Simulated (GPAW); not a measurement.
## Local fields in the sheet polarisability of SrI2 (1T monolayer)

Wanted: the sheet polarisability of SrI2 (1T monolayer), with cost.

Calculated with GPAW 26.7.0; LDA and many-body steps on it, plane waves.

**1. Starting point**

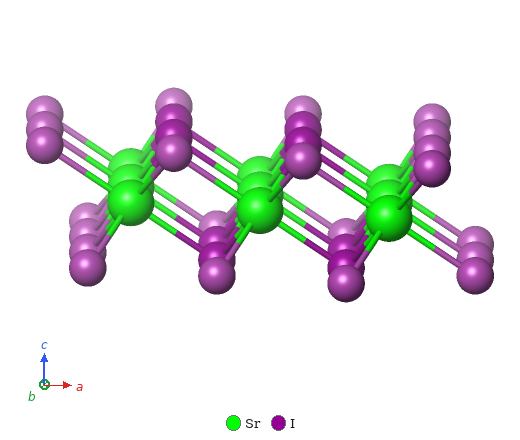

Start, viewed nearly edge on; strontium green, iodine purple. 2×2×1 cells are drawn. Some periodic images of atoms are drawn too.

The cell holds 3 atoms: 1 Sr and 2 I. Its edges and angles: a = 4.621 Å, b = 4.621 Å, c = 14.900 Å, α = 90.0°, β = 90.0°, γ = 120.0°. Vacuum lies along c.

Structure file:

```
Sr I
1.0
     4.62146    0.00000    0.00000
    -2.31073    4.00230    0.00000
     0.00000    0.00000   14.90000
Sr I
1 2
Cartesian
  0.0000 0.0000 7.4500
  0.0000 2.6682 9.2385
  2.3107 1.3341 5.6615
```

The structure was relaxed with LDA. The runs that relaxed it are not among those shown. Spin-orbit coupling is left out unless a step names it.

**2. Empty states on the mesh, 12×12×1 mesh, 366 bands**

This step: GPAW 26.7.0; DFT, LDA, plane waves, PAW.

The sums over transitions need many empty states on a uniform mesh; this step solves for them.

The input, run.py:

```python
import json
import numpy as np
from gpaw.mpi import world
from gpaw import GPAW

calc = GPAW('gs.gpw').fixed_density(kpts={'size': (12, 12, 1), 'gamma': True},
    nbands=427,
    convergence={'bands': 366},
    txt='nscf.txt')
calc.write('full.gpw', mode='all')
res = {}
kpts = calc.get_ibz_k_points()
res['kpts'] = kpts
res['eigenvalues'] = [calc.get_eigenvalues(kpt=k) for k in range(len(kpts))]
res['n_electrons'] = calc.get_number_of_electrons()

if world.rank == 0:
    with open('result.json', 'w') as f:
        json.dump(res, f, default=lambda x: x.tolist())
```

Started as:

```console
$ mpirun -n 8 gpaw python run.py
```

Numbers of over 12 decimals in the logs are rounded to 6 here.

What it wrote:

```text
Diagonalizing LCAO Hamiltonian
Converting LCAO to pw mode
convergence criteria:
- Maximum integral of absolute [eigenst]ate change: 4e-08 eV^2 / valence electron
maximum number of iterations: 100

SCF iterations
|iter     |     time |      energy | eigst |  dens |
|iter:   1|  |             | +4.65 |       |
|iter:   2|  |             | +3.47 |       |
|iter:   3|  |             | +2.36 |       |
[...]
|iter:  16|  |             | -6.84 |       |
|iter:  17|  |             | -7.18 |       |
|iter:  18|  |             | -7.41c|       |
SCF steps: 18
  __  _  _
 | _ |_)|_||  |
 |__||  | ||/\| - 26.7.0

Input parameters:
  mode=PW(ecut=450.000000),
  convergence={'bands': 366},
  gpts=array([24, 24, 75]),
  kpts=MonkhorstPack(size=(12, 12, 1), gamma=True),
  maxiter=100,
  nbands=427,
  occupations=Occupations(name='fermi-dirac', width=0.001, fixmagmom=False),
  parallel={},
  xc=XC(name='LDA')
# Writing to full.gpw (mode='all')
  [... matrices ...]

timing:  # [seconds]
  Total: 6.551  # ━━━━━━━━━━━━━━━━━━━━━━━━━━━━━━━━━━━━━━━━━━━━━━━━━━━━━━━━━━━
```

Wall time 4.8 min (8 MPI ranks of Intel Xeon 6975P-C (Granite Rapids), shared host); peak memory 3 GiB.

Numbers from this step:

| Property | Result |
| --- | --- |
| gap | 3.989 eV |
| k of the valence top | 0, 0, 0 |
| k of the conduction bottom | 0.5, 0.5, 0 |
| least direct gap | 4.464 eV |
| k points computed | 19 |
| lowest point of the top converged band, above the valence top | 68.5955 eV |

On this mesh the gap is 3.989 eV.

**3. RPA response**

The response function is computed on a frequency grid, with local fields up to the given cutoff.

This step: linear response, RPA, on LDA, plane waves, PAW.

The input, run.py:

```python
import json
import numpy as np
from gpaw.mpi import world
from gpaw.response.df import DielectricFunction

df = DielectricFunction('full.gpw',
    ecut=50,
    nbands=366,
    eta=0.2,
    frequencies={'type': 'nonlinear', 'domega0': 0.05, 'omega2': 10.0},
    intraband=False,
    truncation='2D',
    txt='df.txt')
res = {'optical': {}, 'eels': []}
for d in 'x':
    y0, y = df.get_polarizability(direction=d, xc='RPA', filename=None)
    res['optical'][d] = [y0.real, y0.imag, y.real, y.imag]
res['w'] = df.get_frequencies()
for q_c in [[0.0833333333, 0, 0], [0.25, 0, 0], [0.5, 0, 0], [0.75, 0, 0], [1.25, 0, 0]]:
    res['eels'].append(df.get_eels_spectrum(q_c=q_c, xc='RPA', filename=None))

if world.rank == 0:
    with open('result.json', 'w') as f:
        json.dump(res, f, default=lambda x: x.tolist())
```

Started as:

```console
$ mpirun -n 8 gpaw python run.py
```

What it wrote:

```text
Using integrator: PointIntegrator
NonLinearFrequencyDescriptor(from 0.000 to 105.605 eV, 394 points)
Nonperiodic BCs:  [False False  True]
Using integrator: PointIntegrator
NonLinearFrequencyDescriptor(from 0.000 to 105.605 eV, 394 points)
Nonperiodic BCs:  [False False  True]

Calculating chi0 body with:
    Ground state adapter containing:
    Number of spins: 1
    Number of kpoints: 144
    Number of irreducible kpoints: 19
    Number of completely occupied states: 12
    Number of partially occupied states: 12
    Occupied states memory: 7.91015625 M / cpu

    Linear response parametrization:
    q_c: [0.0, 0.0, 0.0]
    Number of frequency points: 394
    Planewave cutoff: 50.0
    Number of bands: 366
    Number of planewaves: 227
    Broadening (eta): 0.2
    comm.size: 8
    kncomm.size: 8
    blockcomm.size: 1

    Memory estimate of potentially large arrays:
        chi0_wGG: 309.790436 M / cpu
Integrating chi0 body.

Symmetries of q_c:
    Direct symmetries (Uq -> q): 12
    Indirect symmetries (TUq -> q): 0
In total 12 allowed symmetries.

  [... matrices ...]
19 groups of equivalent kpoints. 86.805556% reduction.

Integral kind: spectral function

Calculating chi0 optical extensions with:
    Ground state adapter containing:
    Number of spins: 1
    Number of kpoints: 144
    Number of irreducible kpoints: 19
    Number of completely occupied states: 12
    Number of partially occupied states: 12
    Occupied states memory: 7.91015625 M / cpu

    Linear response parametrization:
    Number of frequency points: 394
    Planewave cutoff: 50.0
    Number of bands: 366
    Number of planewaves: 227
    Broadening (eta): 0.2
Integrating chi0 head and wings.

Symmetries of q_c:
    Direct symmetries (Uq -> q): 12
    Indirect symmetries (TUq -> q): 0
In total 12 allowed symmetries.

  [... matrices ...]
19 groups of equivalent kpoints. 86.805556% reduction.

Integral kind: spectral function wings

Calculating chi0 body with:
    Ground state adapter containing:
    Number of spins: 1
    Number of kpoints: 144
    Number of irreducible kpoints: 19
    Number of completely occupied states: 12
    Number of partially occupied states: 12
    Occupied states memory: 7.91015625 M / cpu

    Linear response parametrization:
    q_c: [0.0833333333, 0.0, 0.0]
    Number of frequency points: 394
    Planewave cutoff: 50.0
    Number of bands: 366
    Number of planewaves: 221
    Broadening (eta): 0.2
    comm.size: 8
    kncomm.size: 8
    blockcomm.size: 1

    Memory estimate of potentially large arrays:
        chi0_wGG: 293.630280 M / cpu
Integrating chi0 body.

Symmetries of q_c:
    Direct symmetries (Uq -> q): 2
    Indirect symmetries (TUq -> q): 0
In total 2 allowed symmetries.

  [... matrices ...]
78 groups of equivalent kpoints. 45.833333% reduction.

Integral kind: spectral function

[... 4 further calls ...]
```

Wall time 3.6 min (8 MPI ranks); peak memory 9 GiB; 25 min of CPU time.

This step gave:

```yaml
static_polarisability_of_the_sheet_a: 1.363
the_same_without_local_fields: 1.773
```

The static value is 1.36.

The Im polarisability of the sheet has structure finer than the step of the table below, so its rows give means over 2.5 eV, whole bins alone (the curve runs from 0 to 39.8 eV). Peaks (eV: height): xx, no local fields 4.80: 3.11, 6.80: 4.19, 22.20: 0.649; xx, local fields 4.80: 2.12, 6.80: 2.86.

RPA, broadening 0.2 eV. The Im polarisability of the sheet by photon energy; means over each step:

```csv
photon energy (eV),"xx, no local fields (Å)","xx, local fields (Å)"
2.5,0.0869,0.0588
5.0,2.06,1.39
7.5,3.03,2.29
10.0,1.18,1.06
12.5,0.590,0.509
15.0,0.372,0.412
17.5,0.193,0.302
20.0,0.330,0.238
22.5,0.485,0.279
25.0,0.159,0.204
27.5,0.0863,0.160
30.0,0.0630,0.117
32.5,0.0402,0.101
35.0,0.0274,0.0753
37.5,0.0214,0.0610
```

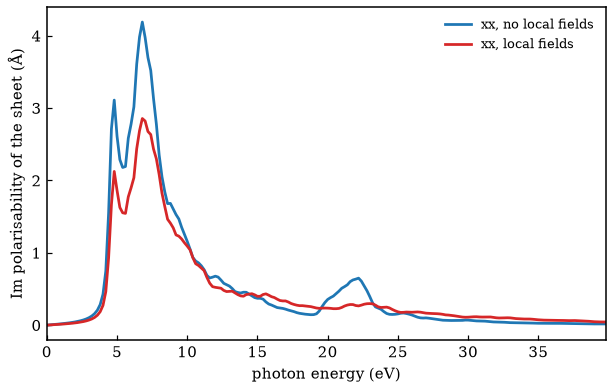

Im polarisability of the sheet against photon energy.

**4. RPA response, local-field cutoff (12×12×1 mesh, 366 bands, screening to 15 eV, broadening 0.2 eV)**

Changes to run.py since step 3:

```diff
@@ -6,3 +6,3 @@
 df = DielectricFunction('full.gpw',
-    ecut=50,
+    ecut=15,
     nbands=366,
@@ -18,3 +18,3 @@
 res['w'] = df.get_frequencies()
-for q_c in [[0.0833333333, 0, 0], [0.25, 0, 0], [0.5, 0, 0], [0.75, 0, 0], [1.25, 0, 0]]:
+for q_c in [[0.5, 0, 0]]:
     res['eels'].append(df.get_eels_spectrum(q_c=q_c, xc='RPA', filename=None))
```

Started as:

```console
$ mpirun -n 8 gpaw python run.py
```

What it wrote:

```text
Using integrator: PointIntegrator
NonLinearFrequencyDescriptor(from 0.000 to 105.605 eV, 394 points)
Nonperiodic BCs:  [False False  True]
Using integrator: PointIntegrator
NonLinearFrequencyDescriptor(from 0.000 to 105.605 eV, 394 points)
Nonperiodic BCs:  [False False  True]

Calculating chi0 body with:
    Ground state adapter containing:
    Number of spins: 1
    Number of kpoints: 144
    Number of irreducible kpoints: 19
    Number of completely occupied states: 12
    Number of partially occupied states: 12
    Occupied states memory: 7.91015625 M / cpu

    Linear response parametrization:
    q_c: [0.0, 0.0, 0.0]
    Number of frequency points: 394
    Planewave cutoff: 15.0
    Number of bands: 366
    Number of planewaves: 39
    Broadening (eta): 0.2
    comm.size: 8
    kncomm.size: 8
    blockcomm.size: 1

    Memory estimate of potentially large arrays:
        chi0_wGG: 9.144196 M / cpu
Integrating chi0 body.

Symmetries of q_c:
    Direct symmetries (Uq -> q): 12
    Indirect symmetries (TUq -> q): 0
In total 12 allowed symmetries.

  [... matrices ...]
19 groups of equivalent kpoints. 86.805556% reduction.

Integral kind: spectral function

Calculating chi0 optical extensions with:
    Ground state adapter containing:
    Number of spins: 1
    Number of kpoints: 144
    Number of irreducible kpoints: 19
    Number of completely occupied states: 12
    Number of partially occupied states: 12
    Occupied states memory: 7.91015625 M / cpu

    Linear response parametrization:
    Number of frequency points: 394
    Planewave cutoff: 15.0
    Number of bands: 366
    Number of planewaves: 39
    Broadening (eta): 0.2
Integrating chi0 head and wings.

Symmetries of q_c:
    Direct symmetries (Uq -> q): 12
    Indirect symmetries (TUq -> q): 0
In total 12 allowed symmetries.

  [... matrices ...]
19 groups of equivalent kpoints. 86.805556% reduction.

Integral kind: spectral function wings

Calculating chi0 body with:
    Ground state adapter containing:
    Number of spins: 1
    Number of kpoints: 144
    Number of irreducible kpoints: 19
    Number of completely occupied states: 12
    Number of partially occupied states: 12
    Occupied states memory: 7.91015625 M / cpu

    Linear response parametrization:
    q_c: [0.5, 0.0, 0.0]
    Number of frequency points: 394
    Planewave cutoff: 15.0
    Number of bands: 366
    Number of planewaves: 32
    Broadening (eta): 0.2
    comm.size: 8
    kncomm.size: 8
    blockcomm.size: 1

    Memory estimate of potentially large arrays:
        chi0_wGG: 6.15625 M / cpu
Integrating chi0 body.

Symmetries of q_c:
    Direct symmetries (Uq -> q): 4
    Indirect symmetries (TUq -> q): 0
In total 4 allowed symmetries.

  [... matrices ...]
43 groups of equivalent kpoints. 70.138889% reduction.

Integral kind: spectral function
```

Elapsed: 46 s, on 8 MPI ranks; peak memory 4.2 GiB.

This step gave:

| Item | Value |
| --- | --- |
| static polarisability of the sheet (Å) | 1.446 |
| the same without local fields | 1.773 |

The static value is 1.45.

The Im polarisability of the sheet has structure finer than the step of the table below, so its rows give means over 2.5 eV, whole bins alone (the curve runs from 0 to 39.8 eV). Peaks (eV: height): xx, no local fields 4.80: 3.11, 6.80: 4.19, 22.20: 0.649; xx, local fields 4.80: 2.31, 6.80: 2.98.

RPA, broadening 0.2 eV. Table of Im polarisability of the sheet by photon energy; means over each step:

```csv
photon energy (eV),"xx, no local fields (Å)","xx, local fields (Å)"
2.5,0.0869,0.0639
5.0,2.06,1.50
7.5,3.03,2.37
10.0,1.18,1.10
12.5,0.590,0.569
15.0,0.372,0.482
17.5,0.193,0.355
20.0,0.330,0.322
22.5,0.485,0.334
25.0,0.159,0.210
27.5,0.0863,0.144
30.0,0.0630,0.0994
32.5,0.0402,0.0774
35.0,0.0274,0.0506
37.5,0.0214,0.0369
```

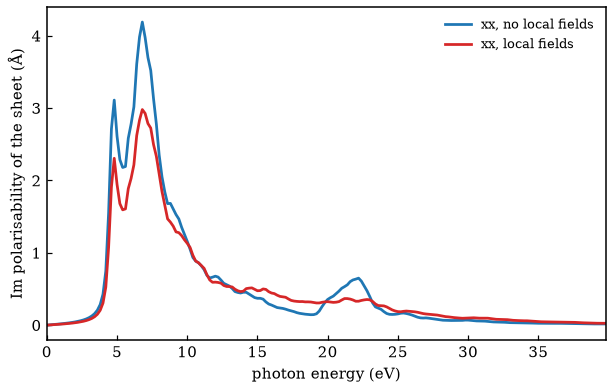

Im polarisability of the sheet against photon energy.

**5. RPA response, fewer bands (12×12×1 mesh, 14 bands, screening to 50 eV, broadening 0.2 eV)**

Changes to run.py since step 4:

```diff
@@ -6,4 +6,4 @@
 df = DielectricFunction('full.gpw',
-    ecut=15,
-    nbands=366,
+    ecut=50,
+    nbands=14,
     eta=0.2,
@@ -18,3 +18,3 @@
 res['w'] = df.get_frequencies()
-for q_c in [[0.5, 0, 0]]:
+for q_c in []:
     res['eels'].append(df.get_eels_spectrum(q_c=q_c, xc='RPA', filename=None))
```

Started as:

```console
$ mpirun -n 8 gpaw python run.py
```

What it wrote:

```text
Using integrator: PointIntegrator
NonLinearFrequencyDescriptor(from 0.000 to 39.611 eV, 301 points)
Nonperiodic BCs:  [False False  True]
Using integrator: PointIntegrator
NonLinearFrequencyDescriptor(from 0.000 to 39.611 eV, 301 points)
Nonperiodic BCs:  [False False  True]

Calculating chi0 body with:
    Ground state adapter containing:
    Number of spins: 1
    Number of kpoints: 144
    Number of irreducible kpoints: 19
    Number of completely occupied states: 12
    Number of partially occupied states: 12
    Occupied states memory: 7.91015625 M / cpu

    Linear response parametrization:
    q_c: [0.0, 0.0, 0.0]
    Number of frequency points: 301
    Planewave cutoff: 50.0
    Number of bands: 14
    Number of planewaves: 227
    Broadening (eta): 0.2
    comm.size: 8
    kncomm.size: 8
    blockcomm.size: 1

    Memory estimate of potentially large arrays:
        chi0_wGG: 236.667313 M / cpu
Integrating chi0 body.

Symmetries of q_c:
    Direct symmetries (Uq -> q): 12
    Indirect symmetries (TUq -> q): 0
In total 12 allowed symmetries.

  [... matrices ...]
19 groups of equivalent kpoints. 86.805556% reduction.

Integral kind: spectral function

Calculating chi0 optical extensions with:
    Ground state adapter containing:
    Number of spins: 1
    Number of kpoints: 144
    Number of irreducible kpoints: 19
    Number of completely occupied states: 12
    Number of partially occupied states: 12
    Occupied states memory: 7.91015625 M / cpu

    Linear response parametrization:
    Number of frequency points: 301
    Planewave cutoff: 50.0
    Number of bands: 14
    Number of planewaves: 227
    Broadening (eta): 0.2
Integrating chi0 head and wings.

Symmetries of q_c:
    Direct symmetries (Uq -> q): 12
    Indirect symmetries (TUq -> q): 0
In total 12 allowed symmetries.

  [... matrices ...]
19 groups of equivalent kpoints. 86.805556% reduction.

Integral kind: spectral function wings
```

Run time: 8.7 s. Hardware: 8 MPI ranks; peak memory 6.2 GiB; 65 s of CPU time.

This step gave:

```yaml
static_polarisability_of_the_sheet_a: 0.5618
the_same_without_local_fields: 0.6009
```

**6. RPA response, scissors (12×12×1 mesh, 366 bands, screening to 50 eV, broadening 0.2 eV)**

Changes to run.py since step 5:

```diff
@@ -7,3 +7,3 @@
     ecut=50,
-    nbands=14,
+    nbands=366,
     eta=0.2,
@@ -12,2 +12,3 @@
     truncation='2D',
+    eshift=1.5,
     txt='df.txt')
```

Started as:

```console
$ mpirun -n 8 gpaw python run.py
```

What it wrote:

```text
Using integrator: PointIntegrator
NonLinearFrequencyDescriptor(from 0.000 to 105.605 eV, 394 points)
Nonperiodic BCs:  [False False  True]
Using integrator: PointIntegrator
NonLinearFrequencyDescriptor(from 0.000 to 105.605 eV, 394 points)
Nonperiodic BCs:  [False False  True]

Calculating chi0 body with:
    Ground state adapter containing:
    Number of spins: 1
    Number of kpoints: 144
    Number of irreducible kpoints: 19
    Number of completely occupied states: 12
    Number of partially occupied states: 12
    Occupied states memory: 7.91015625 M / cpu

[...]
Number of spins: 1
    Number of kpoints: 144
    Number of irreducible kpoints: 19
    Number of completely occupied states: 12
    Number of partially occupied states: 12
    Occupied states memory: 7.91015625 M / cpu

    Linear response parametrization:
    Number of frequency points: 394
    Planewave cutoff: 50.0
    Number of bands: 366
    Number of planewaves: 227
    Broadening (eta): 0.2
Integrating chi0 head and wings.

Symmetries of q_c:
    Direct symmetries (Uq -> q): 12
    Indirect symmetries (TUq -> q): 0
In total 12 allowed symmetries.

  [... matrices ...]
19 groups of equivalent kpoints. 86.805556% reduction.

Integral kind: spectral function wings
```

Run time: 32 s. Hardware: 8 MPI ranks; peak memory 8.7 GiB.

This step gave:

```
static polarisability of the sheet (Å) : 1.148
the same without local fields          : 1.460
```

The static value is 1.15.

The Im polarisability of the sheet has structure finer than the step of the table below, so its rows give means over 2.5 eV, whole bins alone (the curve runs from 0 to 39.8 eV). Peaks (eV: height): xx, no local fields 6.20: 3.08, 8.40: 4.13, 23.60: 0.648; xx, local fields 6.40: 2.03, 8.40: 2.90.

RPA, broadening 0.2 eV. Table of Im polarisability of the sheet by photon energy; means over each step:

```csv
photon energy (eV),"xx, no local fields (Å)","xx, local fields (Å)"
2.5,0.0298,0.0212
5.0,0.593,0.377
7.5,3.08,2.15
10.0,2.10,1.76
12.5,0.849,0.804
15.0,0.494,0.458
17.5,0.291,0.393
20.0,0.178,0.272
22.5,0.497,0.260
25.0,0.310,0.270
27.5,0.133,0.182
30.0,0.0716,0.143
32.5,0.0556,0.112
35.0,0.0339,0.0926
37.5,0.0249,0.0690
```

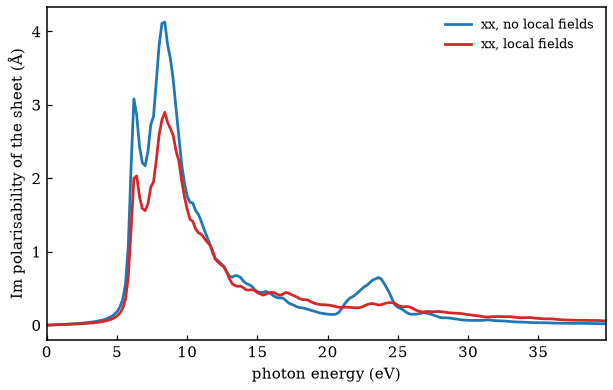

Im polarisability of the sheet against photon energy.

**7. RPA response, no empty band (12×12×1 mesh, 12 bands, screening to 30 eV, broadening 0.2 eV)**

Changes to run.py since step 6:

```diff
@@ -6,4 +6,4 @@
 df = DielectricFunction('full.gpw',
-    ecut=50,
-    nbands=366,
+    ecut=30,
+    nbands=12,
     eta=0.2,
@@ -12,3 +12,2 @@
     truncation='2D',
-    eshift=1.5,
     txt='df.txt')
```

Started as:

```console
$ mpirun -n 8 gpaw python run.py
```

What it wrote:

```text
Using integrator: PointIntegrator
NonLinearFrequencyDescriptor(from 0.000 to 33.610 eV, 282 points)
Nonperiodic BCs:  [False False  True]
Using integrator: PointIntegrator
NonLinearFrequencyDescriptor(from 0.000 to 33.610 eV, 282 points)
Nonperiodic BCs:  [False False  True]

Calculating chi0 body with:
    Ground state adapter containing:
    Number of spins: 1
    Number of kpoints: 144
    Number of irreducible kpoints: 19
    Number of completely occupied states: 12
    Number of partially occupied states: 12
    Occupied states memory: 7.91015625 M / cpu

[...]
Number of spins: 1
    Number of kpoints: 144
    Number of irreducible kpoints: 19
    Number of completely occupied states: 12
    Number of partially occupied states: 12
    Occupied states memory: 7.91015625 M / cpu

    Linear response parametrization:
    Number of frequency points: 282
    Planewave cutoff: 30.0
    Number of bands: 12
    Number of planewaves: 97
    Broadening (eta): 0.2
Integrating chi0 head and wings.

Symmetries of q_c:
    Direct symmetries (Uq -> q): 12
    Indirect symmetries (TUq -> q): 0
In total 12 allowed symmetries.

  [... matrices ...]
19 groups of equivalent kpoints. 86.805556% reduction.

Integral kind: spectral function wings
```

Elapsed: 6 s, on 8 MPI ranks; peak memory 1.6 GiB.

This step gave:

| Property | Result |
| --- | --- |
| static polarisability of the sheet (Å) | 0 |
| the same without local fields | 0 |

The run ended normally, though the input holds a fault or crude settings.

The fault put into this input: no empty band.

**8. The runs together**

Times are wall times on 8 MPI ranks of Intel Xeon 6975P-C (Granite Rapids), shared host, good to a factor of about two.

The polarisability of a sheet is α = (ε − 1) L / 4π, with L the height of the cell, and does not depend on L.

```csv
run,static polarisability (Å),without local fields,time
RPA response,1.36,1.77,3.6 min
"RPA response, local-field cutoff (12×12×1 mesh, 366 bands, screening to 15 eV, broadening 0.2 eV)",1.45,1.77,46 s
"RPA response, fewer bands (12×12×1 mesh, 14 bands, screening to 50 eV, broadening 0.2 eV)",0.56,0.60,8.7 s
"RPA response, scissors (12×12×1 mesh, 366 bands, screening to 50 eV, broadening 0.2 eV)",1.15,1.46,32 s
```

**9. Results**

```yaml
rpa_response: static polarisability (Å) 1.36
rpa_response_local_field_cutoff_12x12x1_mesh_366_bands_screening_to_15_ev_broadening_0p2_ev: static polarisability (Å) 1.45
rpa_response_fewer_bands_12x12x1_mesh_14_bands_screening_to_50_ev_broadening_0p2_ev: static polarisability (Å) 0.56
rpa_response_scissors_12x12x1_mesh_366_bands_screening_to_50_ev_broadening_0p2_ev: static polarisability (Å) 1.15
```

What this shows: In the optical limit the electronic static polarisability (Å) is 1.36, against 1.77 without local fields. RPA response, local-field cutoff (12×12×1 mesh, 366 bands, screening to 15 eV, broadening 0.2 eV): static polarisability (Å) = 1.45. RPA response, fewer bands (12×12×1 mesh, 14 bands, screening to 50 eV, broadening 0.2 eV): static polarisability (Å) = 0.56. RPA response, scissors (12×12×1 mesh, 366 bands, screening to 50 eV, broadening 0.2 eV): static polarisability (Å) = 1.15. ε(0) converges slowly with a Γ-centred mesh, and this one is not shown settled. Unless a shift is named, the levels are those of the density functional, and only a kernel with a long-range part can bind an exciton.

[Paths, hosts, dates, memory and timing lines, banners, echoed tables and standing remarks are left out of the program output.]

[Logs are printed without paths, hosts, clocks, repeated set-up lines and the standing remarks that a program may print on its own settings, such as how far it seeks lower states.]

[Runs of the session that timed out or met a known fault of the program may be left out.]

[Hosts, paths, dates, database ids (printed as entryN), source tags and the programs' standing remarks are cut or masked in the printed files.]
